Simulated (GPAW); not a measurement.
# Where the electrons go in BaO

BaO, cubic, space group Fm3̄m (No. 225); a = 5.602 Å. The map shows the electron density less that of free, spherical, neutral atoms set at the same places, in a plane through a Ba atom and its nearest O neighbour. It comes from a density by PBE in GPAW (a 550 eV cutoff and 6 × 6 × 6 k-points). The cell and the atoms were relaxed with PBE first. Red marks more electrons than in the free atoms, blue fewer; grey discs hide the 0.65 Å about each nucleus in or near the plane.

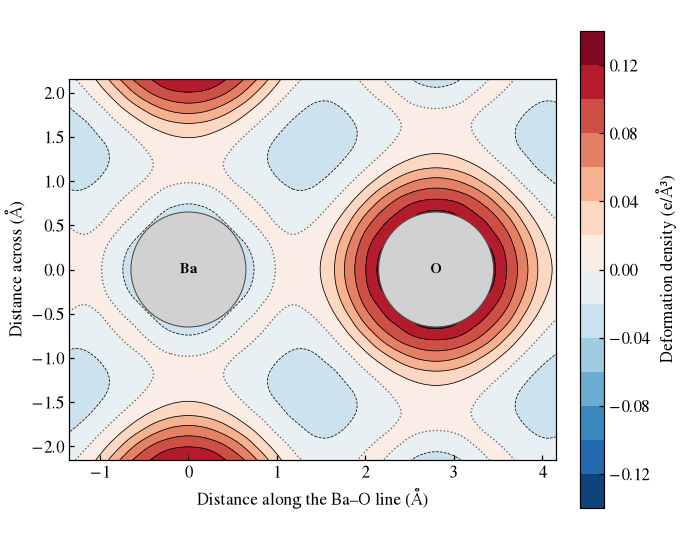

Ba and O are 2.80 Å apart. Halfway between them the deformation density is 0.013 e/Å³. Hardly any density gathers halfway, as is usual where the bonding is mostly ionic. Counted over the region closer to an atom than to any other, the charges are O −0.35 e and Ba +0.35 e (positive where electrons were lost). Charges counted in this way are much smaller than oxidation numbers. In the whole cell, more than half an ångström from the nuclei, the deformation density runs from −0.044 to 0.141 e/Å³.

Unless a measurement is named, the values are calculated.

The run (GPAW, SCF and density, PBE, BaO, 2 atoms, k-mesh 6×6×6, cutoff 550 eV) took 5.6 s on 4 MPI ranks of Arm Neoverse V1, shared host.
